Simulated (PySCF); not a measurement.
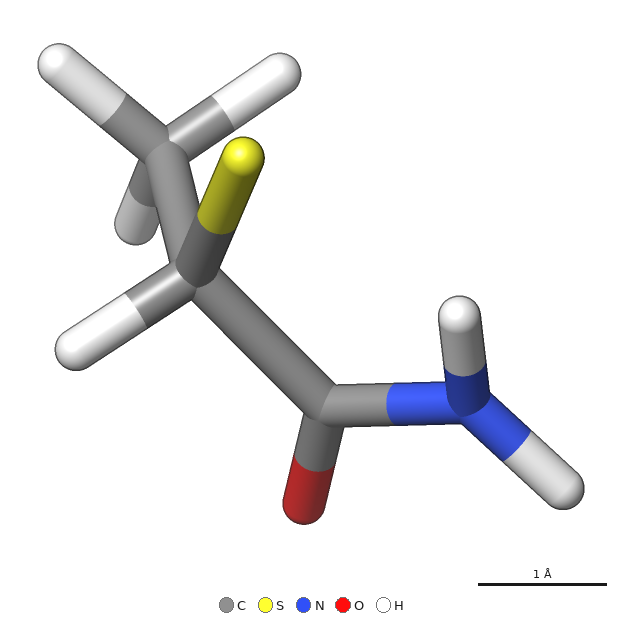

Simulated data, not a measurement (program: PySCF).

The picture shows a molecular structure as a stick model.

The species has charge −1 and is a spin singlet.

Count the atoms of each element.

Answer. C₃H₆NOS⁻, 12 atoms: 3 carbon, 6 hydrogen, 1 nitrogen, 1 oxygen and 1 sulfur.

Name some functional groups or characteristic bonds that it holds.

Answer. Among them: amide.

How many bonds of each kind are drawn?

Answer. 4 C–H, 2 C–C, 2 N–H, 1 C–S, 1 C–N, 1 C–O.

Does it have rings?

Answer. It has no ring.

Run time: the PBE0-D3(BJ)/def2-SVP geometry optimisation behind this (12 atoms in its input) took 35 s on one thread (processor not recorded).
